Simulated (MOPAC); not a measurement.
Frequency calculation of BiBr3

The run: frequency calculation of BiBr3. Method and program: PM6, closed shell, COSMO solvent methanol (MOPAC 23.2.5).

The geometry was optimised with PM6.

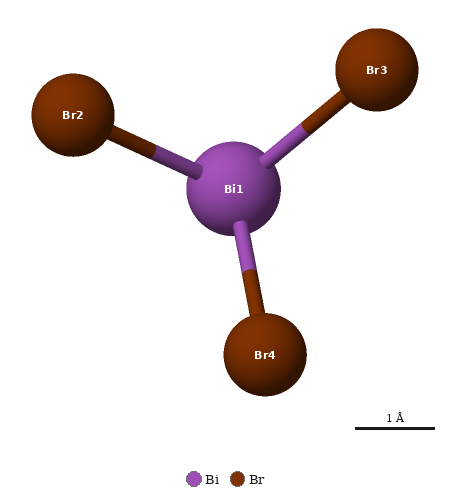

**Figure 1.** The structure (ball-and-stick view, seen at a tilt; atoms are numbered from 1 in the order of the input). Sticks mark near contacts.

Input (run.mop)
```
FORCE THERMO(100,1000,300) EPS=32.6 PM6 AUX(PRECISION=6) THREADS=1
BiBr3 charge 0
[Br][Bi]([Br])[Br]
Bi    -0.003731 +1     0.005202 +1     1.086740 +1
Br     2.271084 +1    -0.031120 +1    -0.363245 +1
Br    -1.110406 +1     1.976848 +1    -0.390707 +1
Br    -1.157548 +1    -1.950757 +1    -0.369845 +1
```

Machine: 1 thread of Arm Neoverse N1, 16 GiB of memory available, shared host.

Command:
```bash
mopac run.mop
```

The program's output
```
MOPAC v23.2.5
PM6 CALCULATION RESULTS

 *  PM6        - The PM6 Hamiltonian to be used
 *  EPS=32.6   - USE COSMO IMPLICIT SOLVATION MODEL
 *  FORCE      - FORCE CALCULATION SPECIFIED
 *  THREADS=1  - MULTI-THREADING NOT USED
 *  AUX        - OUTPUT AUXILIARY INFORMATION
 *  THERMO     - THERMODYNAMIC QUANTITIES TO BE CALCULATED
FORCE THERMO(100,1000,300) EPS=32.6 PM6 AUX(PRECISION=6) THREADS=1
 BiBr3 charge 0
 [Br][Bi]([Br])[Br]
   ATOM   CHEMICAL          X               Y               Z
  NUMBER   SYMBOL      (ANGSTROMS)     (ANGSTROMS)     (ANGSTROMS)

     1      Bi         -0.00373100  *   0.00520200  *   1.08674000  *
     2      Br          2.27108400  *  -0.03112000  *  -0.36324500  *
     3      Br         -1.11040600  *   1.97684800  *  -0.39070700  *
     4      Br         -1.15754800  *  -1.95075700  *  -0.36984500  *

          CARTESIAN COORDINATES

    NO.       ATOM           X           Y           Z

     1        Bi         -0.0037      0.0052      1.0867
     2        Br          2.2711     -0.0311     -0.3632
     3        Br         -1.1104      1.9768     -0.3907
     4        Br         -1.1575     -1.9508     -0.3698

           Empirical Formula: Bi Br3  =     4 atoms

      MOLECULAR POINT GROUP   :   C3v

      RHF CALCULATION, NO. OF DOUBLY OCCUPIED LEVELS = 13

          HEAT OF FORMATION =     -35.538552 KCALS/MOLE

          CARTESIAN COORDINATE DERIVATIVES

   NUMBER  ATOM         X            Y            Z

     1      Bi     -0.126984    -0.206036     0.132263
     2      Br      0.292207    -0.154420     0.149145
     3      Br     -0.091163     0.400360     0.100896
     4      Br     -0.074060    -0.039904    -0.382305

 DIPOLE           X         Y         Z       TOTAL
 POINT-CHG.    -3.129    -3.380     3.545     5.812
 HYBRID         0.743     0.787    -0.844     1.372
 SUM           -2.387    -2.593     2.701     4.440

          GRADIENT NORM =   0.73455

          TIME FOR SCF CALCULATION =    0.02

          TIME FOR DERIVATIVES     =    0.01

          MOLECULAR WEIGHT =  448.69

          ROTATIONAL CONSTANTS IN CM(-1)

          A =    0.01972575   B =    0.01968390   C =    0.01365922

           PRINCIPAL MOMENTS OF INERTIA IN UNITS OF 10**(-40)*GRAM-CM**2

          A =     1419.0969   B =     1422.1142   C =     2049.3670

          ORIENTATION OF MOLECULE IN FORCE CALCULATION

    NO.       ATOM         X         Y         Z

     1         Bi      -0.4218   -0.4500    0.4786
     2         Br       2.2761   -0.4500    0.4786
     3         Br      -0.5874    2.2458    0.4786
     4         Br      -0.5855   -0.6187   -2.2090

    FIRST DERIVATIVES WILL BE USED IN THE CALCULATION OF SECOND DERIVATIVES

          ESTIMATED TIME TO COMPLETE CALCULATION =        0.75 SECONDS

    FOR POINT-GROUP C3v  THERE ARE   6 UNIQUE SYMMETRY FUNCTIONS.

 STEP:   1 TIME =     0.02 SECS, INTEGRAL =      0.02 TIME LEFT: 172799.95
 STEP:   2 TIME =     0.02 SECS, INTEGRAL =      0.03 TIME LEFT: 172799.94
 STEP:   3 TIME =     0.02 SECS, INTEGRAL =      0.05 TIME LEFT: 172799.91
 STEP:   4 TIME =     0.02 SECS, INTEGRAL =      0.07 TIME LEFT: 172799.90
 STEP:   5 TIME =     0.02 SECS, INTEGRAL =      0.09 TIME LEFT: 172799.88
 STEP:   6 TIME =     0.02 SECS, INTEGRAL =      0.10 TIME LEFT: 172799.87
 STEP:   7                       INTEGRAL =      0.10 TIME LEFT: 172799.87
 STEP:   8                       INTEGRAL =      0.10 TIME LEFT: 172799.87
 STEP:   9                       INTEGRAL =      0.10 TIME LEFT: 172799.87
 STEP:  10                       INTEGRAL =      0.10 TIME LEFT: 172799.87
 STEP:  11                       INTEGRAL =      0.10 TIME LEFT: 172799.87
 STEP:  12                       INTEGRAL =      0.10 TIME LEFT: 172799.87

(To convert to Hartree/Bohr^2, multiply by (10^(-21) x N x a0^2)/(4.184 x 627.51) =  0.0642)

           FORCE MATRIX IN MILLIDYNES/ANGSTROM

                 Bi  1      Br  2      Br  3      Br  4
 ------------------------------------------------------
    Bi    1   1.359120
    Br    2   0.691891   0.751558
    Br    3   0.668798   0.317034   0.751558
    Br    4   0.687758   0.156607   0.317034   0.751558

          HEAT OF FORMATION =     -35.538552 KCALS/MOLE

          ZERO POINT ENERGY       1.009 KCAL/MOL

           NORMAL COORDINATE ANALYSIS (Total motion = 1 Angstrom)

   Root No.       1         2         3         4         5         6

                 1 E       1 E       1 A1      2 E       2 E       2 A1

                  78.0      78.0      89.2     140.0     140.0     180.5

           1    0.0974   -0.0056   -0.1081    0.0868   -0.1424   -0.0836
           2   -0.0382    0.0866   -0.1146   -0.1525   -0.0187   -0.0887
           3    0.0506    0.0762    0.1222   -0.0662   -0.1437    0.0945
           4    0.0689   -0.0042   -0.0759   -0.2238    0.3673    0.2814
           5   -0.1521   -0.2593    0.1753   -0.0077   -0.0160   -0.0143
           6    0.1302   -0.2592   -0.1869   -0.0161   -0.0008    0.0153
           7   -0.1766   -0.2450    0.1792   -0.0309   -0.0185   -0.0314
           8   -0.0415    0.0473   -0.0656    0.4043    0.0254    0.2795
           9   -0.2908    0.0170   -0.1862    0.0090   -0.0149    0.0157
          10   -0.1469    0.2639    0.1794    0.0277    0.0237   -0.0313
          11    0.2934   -0.0144    0.1901    0.0023    0.0396   -0.0332
          12    0.0284    0.0430    0.0536    0.1802    0.3916   -0.2782

           MASS-WEIGHTED COORDINATE ANALYSIS (NORMAL COORDINATES)

   Root No.       1         2         3         4         5         6

                 1 E       1 E       1 A1      2 E       2 E       2 A1

                  78.0      78.0      89.2     140.0     140.0     180.5

           1    0.2846   -0.0165   -0.3102    0.2407   -0.3643   -0.2466
           2   -0.1116    0.2541   -0.3289   -0.4229   -0.0479   -0.2616
           3    0.1478    0.2236    0.3505   -0.1835   -0.3676    0.2788
           4    0.1245   -0.0076   -0.1346   -0.3837    0.5808    0.5132
           5   -0.2749   -0.4707    0.3111   -0.0132   -0.0252   -0.0261
           6    0.2353   -0.4705   -0.3316   -0.0277   -0.0012    0.0279
           7   -0.3193   -0.4447    0.3179   -0.0531   -0.0292   -0.0573
           8   -0.0750    0.0858   -0.1164    0.6932    0.0402    0.5098
           9   -0.5256    0.0309   -0.3303    0.0155   -0.0236    0.0286
          10   -0.2655    0.4789    0.3183    0.0476    0.0375   -0.0571
          11    0.5304   -0.0261    0.3373    0.0039    0.0625   -0.0605
          12    0.0512    0.0780    0.0950    0.3090    0.6193   -0.5073

          DESCRIPTION OF VIBRATIONS

 VIBRATION          2    1E          ATOM PAIR     ENERGY CONTRIBUTION    RADIAL
 FREQUENCY            77.98         Bi1 -- Br2         +42.7% ( 58.0%)      0.0%
 TRANSITION DIPOLE   1.1987         Bi1 -- Br4         +29.6% ( 48.3%)      5.1%
 TRAVEL (Ang.)       0.1814         Bi1 -- Br3         +27.7% ( 46.7%)      8.1%
 REDUCED MASS       26.2813
 EFFECTIVE MASS     90.9426
 FORCE CONSTANT      0.0941

 VIBRATION          3    1A1         ATOM PAIR     ENERGY CONTRIBUTION    RADIAL
 FREQUENCY            89.23         Bi1 -- Br2         +33.4% ( 63.7%)      3.4%
 TRANSITION DIPOLE   1.7730         Bi1 -- Br4         +33.3% ( 63.7%)      3.4%
 TRAVEL (Ang.)       0.1481         Bi1 -- Br3         +33.3% ( 63.7%)      3.3%
 REDUCED MASS       34.4380
 EFFECTIVE MASS    108.8726
 FORCE CONSTANT      0.1616

 VIBRATION          5    2E          ATOM PAIR     ENERGY CONTRIBUTION    RADIAL
 FREQUENCY           140.01         Bi1 -- Br4         +50.1% ( 80.4%)     89.7%
 TRANSITION DIPOLE   7.4351         Bi1 -- Br2         +44.3% ( 75.5%)     86.9%
 TRAVEL (Ang.)       0.1149         Bi1 -- Br3          +5.6% ( 27.0%)      1.9%
 REDUCED MASS       36.4595
 EFFECTIVE MASS    105.8130
 FORCE CONSTANT      0.4211

 VIBRATION          6    2A1         ATOM PAIR     ENERGY CONTRIBUTION    RADIAL
 FREQUENCY           180.49         Bi1 -- Br2         +33.4% ( 54.1%)     83.0%
 TRANSITION DIPOLE   2.4032         Bi1 -- Br4         +33.3% ( 54.1%)     83.0%
 TRAVEL (Ang.)       0.1206         Bi1 -- Br3         +33.3% ( 54.0%)     82.9%
 REDUCED MASS       25.7022
 EFFECTIVE MASS     98.7787
 FORCE CONSTANT      0.4933

      SYMMETRY NUMBER FOR POINT-GROUP C3v =  3

          SYSTEM IS A GROUND STATE

 [Br][Bi]([Br])[Br]
 BiBr3 charge 0

          MOLECULE IS NOT LINEAR

          THERE ARE  6 GENUINE VIBRATIONS IN THIS SYSTEM
          THIS THERMODYNAMICS CALCULATION IS LIMITED TO
          MOLECULES WHICH HAVE NO INTERNAL ROTATIONS

                    CALCULATED THERMODYNAMIC PROPERTIES
                                          *
   TEMP. (K)   PARTITION FUNCTION   H.O.F.    ENTHALPY  HEAT CAPACITY ENTROPY
                                   KCAL/MOL   CAL/MOLE    CAL/K/MOL  CAL/K/MOL

 298.00  VIB.     0.2068D+03                  2649.1786    11.5771    19.4849
         ROT.     0.7647D+06                   888.2803     2.9808    29.9020
         INT.     0.1581D+09                  3537.4589    14.5579    49.3869
         TRA.     0.9189D+28                  1480.4672     4.9680    44.1905
         TOT.                      -35.539    5017.9261    19.5259    93.5773

 100.00  VIB.     0.4377D+01                   477.8747     9.3485     7.7124
         ROT.     0.1487D+06                   298.0806     2.9808    26.6472
         INT.     0.6506D+06                   775.9554    12.3293    34.3596
         TRA.     0.1786D+28                   496.8011     4.9680    38.7658
         TOT.                      -39.284    1272.7564    17.2973    73.1254

 400.00  VIB.     0.8148D+03                  3838.8964    11.7290    22.9173
         ROT.     0.1189D+07                  1192.3226     2.9808    30.7795
         INT.     0.9690D+09                  5031.2190    14.7098    53.6967
         TRA.     0.1429D+29                  1987.2043     4.9680    45.6529
         TOT.                      -33.538    7018.4232    19.6778    99.3497

 700.00  VIB.     0.1404D+05                  7382.4039    11.8592    29.5240
         ROT.     0.2753D+07                  2086.5645     2.9808    32.4476
         INT.     0.3867D+11                  9468.9683    14.8400    61.9716
         TRA.     0.3308D+29                  3477.6075     4.9680    48.4331
         TOT.                      -27.610   12946.5758    19.8080   110.4047

1000.00  VIB.     0.9683D+05                 10945.9147    11.8918    33.7604
         ROT.     0.4701D+07                  2980.8064     2.9808    33.5107
         INT.     0.4552D+12                 13926.7211    14.8726    67.2711
         TRA.     0.5648D+29                  4968.0106     4.9680    50.2051
         TOT.                      -21.662   18894.7317    19.8406   117.4762

   *: NOTE: HEATS OF FORMATION ARE RELATIVE TO THE
            ELEMENTS IN THEIR STANDARD STATE AT 298K
              (=  Standard Enthalpy of Formation).

            Hvib:  Zero-point energy is not included.
                   frequencies of less than zero cm-1 are not included.
            Hrot = (3/2)RT
            Htra = (3/2)RT + pV = (5/2)RT

            Heat capacity is Cp, not Cv

           FORCE CONSTANT IN CARTESIAN COORDINATES (Millidynes/A)

    ATOM   CHEMICAL       X               Y               Z
   NUMBER   SYMBOL  FORCE CONSTANT  FORCE CONSTANT  FORCE CONSTANT

      1      Bi        0.699477        0.707361        0.717263
      2      Br        0.939531        0.199698        0.209534
      3      Br        0.195767        0.943470        0.209527
      4      Br        0.195839        0.204210        0.948714

 *                    *
 * JOB ENDED NORMALLY *
 *                    *

 TOTAL JOB TIME:             0.16 SECONDS

 == MOPAC DONE ==
```

Results in brief

- outcome: converged
- heat of formation: −35.54 kcal/mol
- basis functions: 31
- zero-point energy: 0.001608 hartree
- wavenumbers, lowest and highest: 78 and 180 cm⁻¹
- peak memory: 0.12 GiB

Remarks

MOPAC's energies along a path are heats of formation.
